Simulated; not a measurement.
# Ca on the Zr(0001) surface

Ca atoms on one face of a Zr(0001) slab of four planes, one for every nine atoms of the outermost plane. The atoms were relaxed with PBE. Deeper planes are drawn paler.

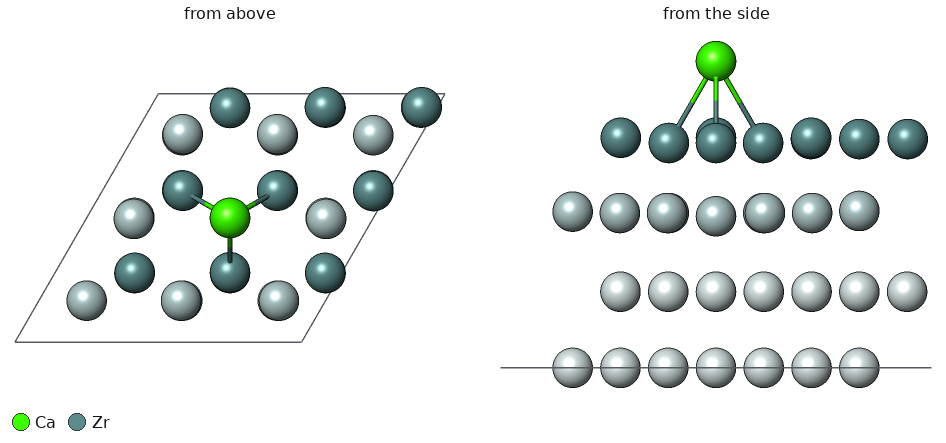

Each Ca sits in a hollow between three atoms, 2.66 Å above the outermost plane of Zr, with Ca–Zr distances of 3.32 Å. An atom of the second plane lies straight below, which makes it the hcp hollow. Whether another site would be lower in energy isn't told by this run.

Cost of the run (relaxation of atoms, PBE, CaZr36, 37 atoms, k-mesh 4×4×1, cutoff 420 eV): 13 min of wall time on 4 threads of Arm Neoverse V2, shared host.
